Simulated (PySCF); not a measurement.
## Single-point calculation, with input and output: C2H5Cl (charge +1)

System: C2H5Cl, charge +1, multiplicity 2.
Method: r2SCAN/6-311+G**, UKS (PySCF 2.14.0).

The geometry is that of the parent species in another charge or spin state. The geometry comes from this level: PBE0-D4/def2-TZVP.

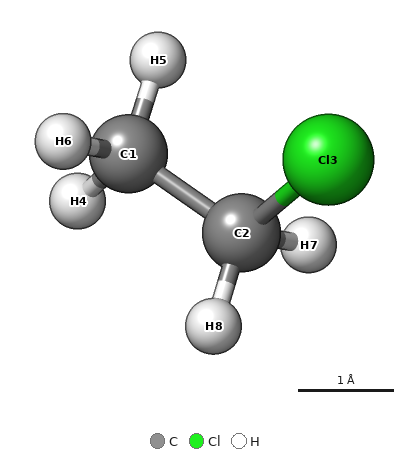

Fig. 1: The input geometry (ball-and-stick view, seen at a tilt; atoms are numbered from 1 in the order of the input). Bond lengths as drawn: C–C 1.51 Å, C–Cl 1.79 Å and C–H 1.09 Å.

## The input (run.py)
```python
from pyscf import gto, dft

system = gto.Mole()
system.atom = '''
C   -0.443010   0.585800  -0.310980
C    0.277050  -0.619150   0.237130
Cl   1.866810  -0.174460   0.923480
H   -1.409310   0.279580  -0.722170
H    0.135050   1.058950  -1.106120
H   -0.620590   1.325030   0.471490
H    0.475020  -1.361020  -0.535740
H   -0.281020  -1.094720   1.042920
'''
system.charge = 1
system.verbose = 3
system.spin = 1
system.max_memory = 1860
system.basis = '6-311+g**'
system.build()

mf = dft.UKS(system, xc='r2scan')
mf.conv_tol = 1e-10
mf.grids.level = 5
mf.kernel()
if not mf.converged:
    mf = mf.newton().run(mf.mo_coeff, mf.mo_occ)

e_final = mf.e_tot
print('Final energy', e_final)
```

Hardware: 1 thread of Arm Neoverse V2, 24 GiB of memory available, shared host.

Command:
```bash
OMP_NUM_THREADS=1 python run.py
```

## Log
```
WARN: HOMO -0.328717989292474 >= LUMO -0.328717989292475

converged SCF energy = -538.974645123225  <S^2> = 0.75301745  2S+1 = 2.0030152
Final energy -538.9746451232252
```

## Results in brief

| quantity | value |
| --- | --- |
| outcome | converged |
| total energy | −538.974645 hartree |
| basis functions | 104 |
| ⟨S²⟩ | 0.753 |
| wall time | 89 s |
| peak memory | 0.6 GiB |

## Notes

Further notes kept with the run: dipole of an ion depends on the origin.
